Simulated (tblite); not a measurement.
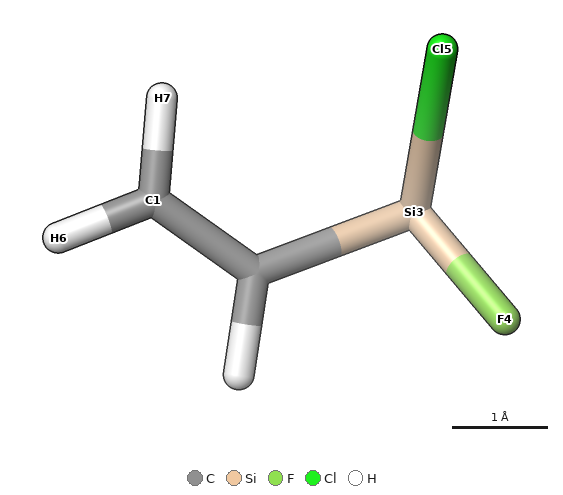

Fig. 1: The input geometry (stick view, seen at a tilt; atoms are numbered from 1 in the order of the input). Bond lengths as drawn: Cl–Si 2.26 Å, C–C 1.33 Å, C–H 1.08 to 1.09 Å, C–Si 1.89 Å and F–Si 1.69 Å.

C$_{2}$H$_{3}$ClFSi (charge −1): geometry relaxation (part 1 of 2)

System: C$_{2}$H$_{3}$ClFSi, charge −1.
Method: GFN1-xTB, R-SCC, GBSA solvent methanol (tblite 0.8.0).

The geometry comes from this level: GFN2-xTB.

What the program printed:
```
step      energy/Eh       max grad     grad norm
   0    -17.452877161    1.492e-02    2.641e-02
   1    -17.453363853    1.151e-02    1.731e-02
   2    -17.453852069    6.462e-03    1.277e-02
   3    -17.454051125    3.347e-03    8.359e-03
   4    -17.454128475    3.584e-03    6.835e-03
   5    -17.454233490    2.715e-03    7.175e-03
   6    -17.454304798    2.879e-03    6.634e-03
   7    -17.454358259    2.715e-03    5.008e-03
   8    -17.454396496    2.448e-03    4.606e-03
   9    -17.454437236    2.126e-03    5.175e-03
  10    -17.454476715    2.221e-03    4.864e-03
  11    -17.454503225    1.751e-03    3.352e-03
  12    -17.454517125    9.875e-04    2.472e-03
  13    -17.454526746    1.021e-03    2.327e-03
  14    -17.454533738    8.504e-04    1.945e-03
  15    -17.454537779    5.928e-04    1.397e-03
  16    -17.454540798    5.211e-04    1.369e-03
  17    -17.454544790    9.766e-04    1.852e-03
  18    -17.454550588    1.181e-03    2.289e-03
  19    -17.454556509    1.082e-03    1.991e-03
  20    -17.454560402    6.710e-04    1.291e-03
  21    -17.454562825    5.323e-04    1.192e-03
  22    -17.454565613    7.359e-04    1.566e-03
  23    -17.454569462    9.495e-04    1.855e-03
  24    -17.454573170    7.512e-04    1.540e-03
  25    -17.454575546    4.092e-04    1.005e-03
  26    -17.454577103    4.065e-04    9.628e-04
  27    -17.454578777    5.431e-04    1.184e-03
  28    -17.454580616    5.042e-04    1.157e-03
  29    -17.454581791    3.286e-04    6.878e-04
  30    -17.454582196    2.021e-04    3.405e-04
  31    -17.454582363    1.998e-04    3.305e-04
  32    -17.454582571    1.736e-04    4.019e-04
  33    -17.454582820    2.158e-04    3.986e-04
  34    -17.454582996    1.481e-04    2.628e-04
  35    -17.454583074    7.443e-05    1.777e-04
converged: True - Optimization terminated successfully.
final geometry (angstrom)
C      0.431831     1.207745     0.415969
C     -0.309564     0.098547     0.498434
Si    -1.013511    -1.016441    -0.913105
F     -0.792024    -2.460800    -0.124338
Cl     0.872325    -1.114042    -2.127132
H      0.644754     1.848678     1.268199
H      0.880474     1.543135    -0.514810
H     -0.714285    -0.106842     1.496772
Total energy: -474.96339750 eV
HOMO -8.4828 eV
LUMO -5.8852 eV, gap 2.5977 eV
dipole: 8.3063 D, components 0.4090 5.8030 5.9290
Charges: C1=-0.0912 C2=-0.1202 Si3=+0.0668 F4=-0.3472 Cl5=-0.4812 H6=-0.0103 H7=-0.0053 H8=-0.0114
```

Trajectory as extended XYZ (Å, eV, eV/Å), 36 frames, from step=0 to step=35:
```
8
Properties=species:S:1:pos:R:3:forces:R:3 step=0 energy=-474.91698
C     0.4153    1.2003    0.4148    0.3855   0.4989   0.2346
C    -0.2944    0.0881    0.5436   -0.2281  -0.4693   0.1067
Si   -0.9647   -0.9538   -0.8859   -0.2938  -0.7674  -0.2904
F    -0.8161   -2.4653   -0.1373    0.0335   0.4196  -0.2009
Cl    0.8989   -1.1021   -2.1622   -0.0781   0.0165   0.1800
H     0.6365    1.8779    1.2361   -0.0173   0.0428  -0.0327
H     0.8504    1.4727   -0.5357    0.1357   0.1815  -0.1169
H    -0.7260   -0.1178    1.5266    0.0625   0.0773   0.1196
8
Properties=species:S:1:pos:R:3:forces:R:3 step=1 energy=-474.93023
C     0.4193    1.2054    0.4172   -0.0056  -0.1681   0.0914
C    -0.2967    0.0833    0.5447    0.1289   0.0881  -0.0451
Si   -0.9677   -0.9617   -0.8889   -0.2603  -0.5917  -0.2496
F    -0.8157   -2.4610   -0.1394    0.0356   0.2889  -0.1548
Cl    0.8981   -1.1019   -2.1603   -0.0709   0.0131   0.1677
H     0.6363    1.8783    1.2357    0.0189   0.1406   0.0889
H     0.8518    1.4746   -0.5369    0.1212   0.1757  -0.0603
H    -0.7253   -0.1170    1.5278    0.0322   0.0534   0.1618
8
Properties=species:S:1:pos:R:3:forces:R:3 step=2 energy=-474.94351
C     0.4222    1.2064    0.4205   -0.0811  -0.3323  -0.1153
C    -0.2963    0.0812    0.5448    0.1492   0.2151  -0.1080
Si   -0.9744   -0.9777   -0.8954   -0.1988  -0.2198  -0.1772
F    -0.8148   -2.4528   -0.1436    0.0499   0.0225  -0.0434
Cl    0.8963   -1.1016   -2.1561   -0.0499   0.0053   0.1379
H     0.6365    1.8811    1.2370    0.0272   0.1409   0.1182
H     0.8549    1.4790   -0.5389    0.0520   0.1243   0.1009
H    -0.7243   -0.1155    1.5315    0.0514   0.0440   0.0869
8
Properties=species:S:1:pos:R:3:forces:R:3 step=3 energy=-474.94893
C     0.4239    1.2043    0.4209   -0.0190  -0.1721  -0.0833
C    -0.2952    0.0813    0.5437    0.0248   0.1099  -0.1088
Si   -0.9810   -0.9897   -0.9016   -0.1461   0.0463  -0.1191
F    -0.8136   -2.4480   -0.1465    0.0590  -0.1651   0.0393
Cl    0.8946   -1.1013   -2.1517   -0.0338  -0.0002   0.1111
H     0.6369    1.8843    1.2390    0.0060   0.0424   0.0298
H     0.8573    1.4831   -0.5384    0.0275   0.0927   0.1377
H    -0.7228   -0.1140    1.5345    0.0816   0.0461  -0.0068
8
Properties=species:S:1:pos:R:3:forces:R:3 step=4 energy=-474.95103
C     0.4248    1.2024    0.4203    0.0297  -0.0313  -0.0127
C    -0.2950    0.0819    0.5421   -0.0586   0.0156  -0.0927
Si   -0.9852   -0.9936   -0.9053   -0.1085   0.0964  -0.0688
F    -0.8125   -2.4482   -0.1471    0.0536  -0.1843   0.0466
Cl    0.8935   -1.1012   -2.1488   -0.0305  -0.0012   0.0979
H     0.6370    1.8857    1.2399   -0.0082  -0.0243  -0.0261
H     0.8586    1.4858   -0.5366    0.0318   0.0838   0.1076
H    -0.7212   -0.1128    1.5354    0.0907   0.0454  -0.0517
8
Properties=species:S:1:pos:R:3:forces:R:3 step=5 energy=-474.95389
C     0.4266    1.1996    0.4197    0.0668   0.1256   0.0694
C    -0.2959    0.0828    0.5384   -0.1396  -0.0777  -0.0646
Si   -0.9928   -0.9975   -0.9114   -0.0376   0.0883   0.0305
F    -0.8099   -2.4514   -0.1472    0.0330  -0.1371   0.0216
Cl    0.8915   -1.1011   -2.1430   -0.0300  -0.0010   0.0767
H     0.6370    1.8871    1.2404   -0.0220  -0.1050  -0.0718
H     0.8609    1.4910   -0.5326    0.0445   0.0725   0.0394
H    -0.7175   -0.1105    1.5357    0.0849   0.0343  -0.1012
8
Properties=species:S:1:pos:R:3:forces:R:3 step=6 energy=-474.95583
C     0.4284    1.1981    0.4199    0.0472   0.1481   0.0689
C    -0.2979    0.0834    0.5345   -0.1311  -0.0700  -0.0475
Si   -0.9991   -0.9993   -0.9156    0.0174   0.0329   0.1052
F    -0.8076   -2.4558   -0.1470    0.0107  -0.0609  -0.0145
Cl    0.8896   -1.1010   -2.1376   -0.0316   0.0004   0.0595
H     0.6368    1.8869    1.2402   -0.0214  -0.1286  -0.0534
H     0.8633    1.4959   -0.5290    0.0503   0.0622  -0.0081
H    -0.7135   -0.1082    1.5346    0.0585   0.0159  -0.1101
8
Properties=species:S:1:pos:R:3:forces:R:3 step=7 energy=-474.95728
C     0.4296    1.1977    0.4203    0.0003   0.0861   0.0074
C    -0.3006    0.0839    0.5306   -0.0633  -0.0045  -0.0395
Si   -1.0035   -0.9998   -0.9172    0.0472  -0.0325   0.1396
F    -0.8057   -2.4602   -0.1470   -0.0069   0.0101  -0.0433
Cl    0.8877   -1.1010   -2.1326   -0.0324   0.0022   0.0458
H     0.6364    1.8853    1.2396   -0.0113  -0.1080   0.0061
H     0.8658    1.5005   -0.5260    0.0471   0.0514  -0.0306
H    -0.7097   -0.1063    1.5323    0.0193  -0.0048  -0.0856
8
Properties=species:S:1:pos:R:3:forces:R:3 step=8 energy=-474.95833
C     0.4301    1.1982    0.4204   -0.0366   0.0137  -0.0595
C    -0.3030    0.0846    0.5273    0.0113   0.0568  -0.0353
Si   -1.0056   -1.0000   -0.9161    0.0459  -0.0725   0.1259
F    -0.8045   -2.4633   -0.1475   -0.0136   0.0447  -0.0500
Cl    0.8860   -1.1009   -2.1288   -0.0302   0.0034   0.0361
H     0.6361    1.8826    1.2394    0.0004  -0.0704   0.0640
H     0.8680    1.5041   -0.5244    0.0383   0.0426  -0.0335
H    -0.7071   -0.1053    1.5295   -0.0155  -0.0184  -0.0477
8
Properties=species:S:1:pos:R:3:forces:R:3 step=9 energy=-474.95943
C     0.4301    1.1991    0.4195   -0.0577  -0.0408  -0.1093
C    -0.3054    0.0860    0.5235    0.0805   0.0973  -0.0263
Si   -1.0068   -1.0011   -0.9129    0.0240  -0.0864   0.0756
F    -0.8036   -2.4660   -0.1486   -0.0128   0.0491  -0.0357
Cl    0.8839   -1.1008   -2.1244   -0.0235   0.0038   0.0241
H     0.6357    1.8787    1.2402    0.0115  -0.0307   0.1084
H     0.8708    1.5084   -0.5232    0.0254   0.0334  -0.0310
H    -0.7046   -0.1045    1.5258   -0.0474  -0.0257  -0.0058
8
Properties=species:S:1:pos:R:3:forces:R:3 step=10 energy=-474.96051
C     0.4299    1.2005    0.4175   -0.0504  -0.0450  -0.1090
C    -0.3072    0.0882    0.5194    0.1132   0.0910  -0.0098
Si   -1.0080   -1.0036   -0.9087   -0.0083  -0.0628   0.0053
F    -0.8027   -2.4680   -0.1503   -0.0053   0.0196  -0.0014
Cl    0.8813   -1.1006   -2.1195   -0.0123   0.0029   0.0087
H     0.6354    1.8741    1.2423    0.0175  -0.0079   0.1142
H     0.8740    1.5134   -0.5226    0.0112   0.0250  -0.0287
H    -0.7026   -0.1039    1.5219   -0.0656  -0.0228   0.0207
8
Properties=species:S:1:pos:R:3:forces:R:3 step=11 energy=-474.96123
C     0.4295    1.2017    0.4150   -0.0197  -0.0008  -0.0577
C    -0.3075    0.0903    0.5163    0.0900   0.0397   0.0057
Si   -1.0091   -1.0066   -0.9057   -0.0289  -0.0170  -0.0431
F    -0.8021   -2.4691   -0.1516    0.0032  -0.0214   0.0332
Cl    0.8792   -1.1005   -2.1157   -0.0018   0.0010  -0.0052
H     0.6353    1.8704    1.2451    0.0163  -0.0111   0.0785
H     0.8767    1.5175   -0.5227    0.0012   0.0201  -0.0274
H    -0.7020   -0.1038    1.5193   -0.0603  -0.0106   0.0161
8
Properties=species:S:1:pos:R:3:forces:R:3 step=12 energy=-474.96161
C     0.4293    1.2028    0.4132    0.0072   0.0393  -0.0022
C    -0.3066    0.0915    0.5151    0.0445  -0.0108   0.0109
Si   -1.0101   -1.0087   -0.9050   -0.0285   0.0129  -0.0508
F    -0.8018   -2.4697   -0.1518    0.0065  -0.0396   0.0477
Cl    0.8782   -1.1004   -2.1139    0.0032  -0.0008  -0.0132
H     0.6355    1.8684    1.2475    0.0129  -0.0219   0.0360
H     0.8781    1.5199   -0.5232   -0.0035   0.0189  -0.0239
H    -0.7025   -0.1038    1.5182   -0.0424   0.0019  -0.0044
8
Properties=species:S:1:pos:R:3:forces:R:3 step=13 energy=-474.96187
C     0.4292    1.2039    0.4121    0.0214   0.0525   0.0348
C    -0.3053    0.0921    0.5145    0.0033  -0.0399   0.0072
Si   -1.0111   -1.0098   -0.9053   -0.0157   0.0207  -0.0353
F    -0.8015   -2.4705   -0.1513    0.0053  -0.0341   0.0460
Cl    0.8776   -1.1003   -2.1130    0.0044  -0.0023  -0.0178
H     0.6358    1.8669    1.2495    0.0110  -0.0266   0.0039
H     0.8788    1.5216   -0.5240   -0.0073   0.0184  -0.0145
H    -0.7035   -0.1038    1.5175   -0.0224   0.0114  -0.0244
8
Properties=species:S:1:pos:R:3:forces:R:3 step=14 energy=-474.96206
C     0.4293    1.2051    0.4116    0.0210   0.0339   0.0437
C    -0.3040    0.0922    0.5141   -0.0195  -0.0398  -0.0033
Si   -1.0121   -1.0103   -0.9060    0.0014   0.0100  -0.0110
F    -0.8013   -2.4716   -0.1502    0.0013  -0.0121   0.0341
Cl    0.8772   -1.1003   -2.1127    0.0032  -0.0036  -0.0200
H     0.6363    1.8655    1.2512    0.0113  -0.0209  -0.0104
H     0.8792    1.5230   -0.5246   -0.0118   0.0168   0.0013
H    -0.7046   -0.1037    1.5167   -0.0069   0.0157  -0.0343
8
Properties=species:S:1:pos:R:3:forces:R:3 step=15 energy=-474.96217
C     0.4294    1.2059    0.4117    0.0115   0.0012   0.0284
C    -0.3034    0.0921    0.5137   -0.0188  -0.0186  -0.0135
Si   -1.0126   -1.0104   -0.9064    0.0124  -0.0066   0.0049
F    -0.8011   -2.4725   -0.1491   -0.0021   0.0096   0.0220
Cl    0.8771   -1.1004   -2.1127    0.0014  -0.0044  -0.0203
H     0.6367    1.8644    1.2522    0.0127  -0.0095  -0.0064
H     0.8793    1.5242   -0.5250   -0.0152   0.0146   0.0154
H    -0.7054   -0.1034    1.5157   -0.0019   0.0136  -0.0305
8
Properties=species:S:1:pos:R:3:forces:R:3 step=16 energy=-474.96225
C     0.4295    1.2064    0.4120    0.0016  -0.0268   0.0071
C    -0.3032    0.0920    0.5131   -0.0090   0.0058  -0.0201
Si   -1.0127   -1.0105   -0.9066    0.0165  -0.0196   0.0109
F    -0.8010   -2.4731   -0.1480   -0.0037   0.0241   0.0139
Cl    0.8769   -1.1005   -2.1130    0.0001  -0.0051  -0.0198
H     0.6372    1.8635    1.2528    0.0135   0.0010   0.0035
H     0.8792    1.5252   -0.5249   -0.0163   0.0123   0.0245
H    -0.7059   -0.1030    1.5146   -0.0028   0.0083  -0.0199
8
Properties=species:S:1:pos:R:3:forces:R:3 step=17 energy=-474.96236
C     0.4298    1.2067    0.4125   -0.0075  -0.0502  -0.0166
C    -0.3031    0.0918    0.5120    0.0027   0.0320  -0.0236
Si   -1.0127   -1.0110   -0.9066    0.0168  -0.0291   0.0109
F    -0.8009   -2.4735   -0.1464   -0.0035   0.0344   0.0076
Cl    0.8767   -1.1007   -2.1136   -0.0010  -0.0064  -0.0188
H     0.6380    1.8622    1.2538    0.0126   0.0102   0.0149
H     0.8788    1.5268   -0.5244   -0.0144   0.0097   0.0298
H    -0.7067   -0.1024    1.5128   -0.0057  -0.0005  -0.0043
8
Properties=species:S:1:pos:R:3:forces:R:3 step=18 energy=-474.96252
C     0.4303    1.2067    0.4132   -0.0132  -0.0607  -0.0365
C    -0.3030    0.0917    0.5101    0.0099   0.0544  -0.0213
Si   -1.0125   -1.0122   -0.9066    0.0126  -0.0310   0.0047
F    -0.8008   -2.4736   -0.1438   -0.0006   0.0378   0.0038
Cl    0.8764   -1.1011   -2.1148   -0.0018  -0.0087  -0.0169
H     0.6394    1.8604    1.2553    0.0081   0.0148   0.0234
H     0.8780    1.5294   -0.5234   -0.0069   0.0067   0.0286
H    -0.7079   -0.1015    1.5100   -0.0083  -0.0133   0.0143
8
Properties=species:S:1:pos:R:3:forces:R:3 step=19 energy=-474.96268
C     0.4310    1.2064    0.4138   -0.0103  -0.0439  -0.0370
C    -0.3030    0.0920    0.5079    0.0031   0.0556  -0.0112
Si   -1.0122   -1.0140   -0.9068    0.0049  -0.0191  -0.0058
F    -0.8007   -2.4730   -0.1408    0.0050   0.0295   0.0053
Cl    0.8760   -1.1017   -2.1165   -0.0017  -0.0116  -0.0144
H     0.6412    1.8585    1.2573    0.0006   0.0092   0.0208
H     0.8771    1.5324   -0.5220    0.0057   0.0048   0.0174
H    -0.7095   -0.1006    1.5070   -0.0072  -0.0246   0.0248
8
Properties=species:S:1:pos:R:3:forces:R:3 step=20 energy=-474.96278
C     0.4316    1.2060    0.4141   -0.0019  -0.0103  -0.0182
C    -0.3032    0.0925    0.5064   -0.0139   0.0345   0.0004
Si   -1.0119   -1.0156   -0.9072   -0.0016  -0.0004  -0.0134
F    -0.8005   -2.4721   -0.1386    0.0102   0.0154   0.0103
Cl    0.8758   -1.1022   -2.1179   -0.0011  -0.0135  -0.0121
H     0.6423    1.8574    1.2587   -0.0056  -0.0025   0.0095
H     0.8764    1.5344   -0.5208    0.0163   0.0044   0.0027
H    -0.7106   -0.1003    1.5053   -0.0024  -0.0276   0.0209
8
Properties=species:S:1:pos:R:3:forces:R:3 step=21 energy=-474.96285
C     0.4319    1.2057    0.4141    0.0041   0.0168   0.0020
C    -0.3036    0.0931    0.5058   -0.0274   0.0102   0.0072
Si   -1.0118   -1.0165   -0.9076   -0.0049   0.0134  -0.0155
F    -0.8003   -2.4713   -0.1374    0.0131   0.0054   0.0141
Cl    0.8757   -1.1027   -2.1189   -0.0006  -0.0140  -0.0102
H     0.6428    1.8569    1.2594   -0.0079  -0.0115  -0.0007
H     0.8763    1.5354   -0.5202    0.0210   0.0040  -0.0073
H    -0.7111   -0.1006    1.5049    0.0026  -0.0243   0.0104
8
Properties=species:S:1:pos:R:3:forces:R:3 step=22 energy=-474.96293
C     0.4322    1.2055    0.4140    0.0064   0.0378   0.0205
C    -0.3044    0.0940    0.5052   -0.0356  -0.0143   0.0105
Si   -1.0117   -1.0172   -0.9083   -0.0070   0.0237  -0.0142
F    -0.7999   -2.4704   -0.1361    0.0150  -0.0010   0.0158
Cl    0.8756   -1.1035   -2.1200   -0.0006  -0.0138  -0.0076
H     0.6431    1.8562    1.2601   -0.0078  -0.0175  -0.0087
H     0.8766    1.5365   -0.5197    0.0221   0.0022  -0.0134
H    -0.7116   -0.1012    1.5047    0.0076  -0.0171  -0.0028
```

The tblite run behind this (8 atoms in its input) took 1.9 s of wall time on one thread of Intel Xeon Platinum 8259CL (Skylake/Cascade Lake). The host was shared, so the time is rough.
